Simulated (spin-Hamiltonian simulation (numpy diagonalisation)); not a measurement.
# Energy levels of V³⁺ in a magnetic field

Levels of a spin Hamiltonian for V³⁺ with the field along z. Spin S = 1; g = 1.9248; D = 3420 MHz; E = 342 MHz.

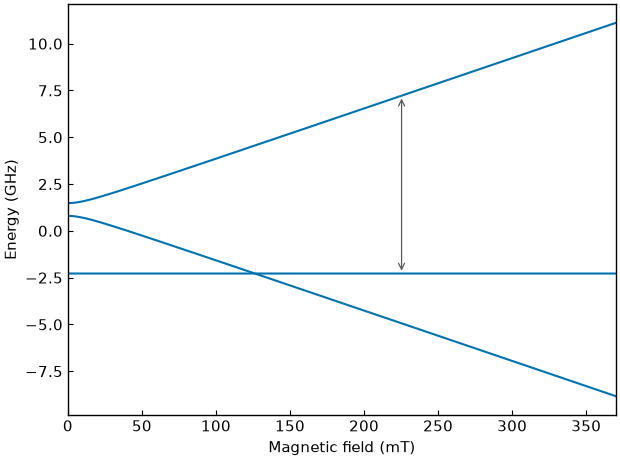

The diagram has 3 levels: 2S + 1 = 3 for the electron spin; the nucleus is left out. At zero field they fall into three groups between 0 and 3760 MHz above the lowest. The splitting is the zero-field splitting of the electron spin. The arrow marks the allowed transition at 9.5 GHz, at 225.3 mT. Levels 1 and 2, counted from below, cross at 126 mT.

Unless a measurement is named, the values are calculated.
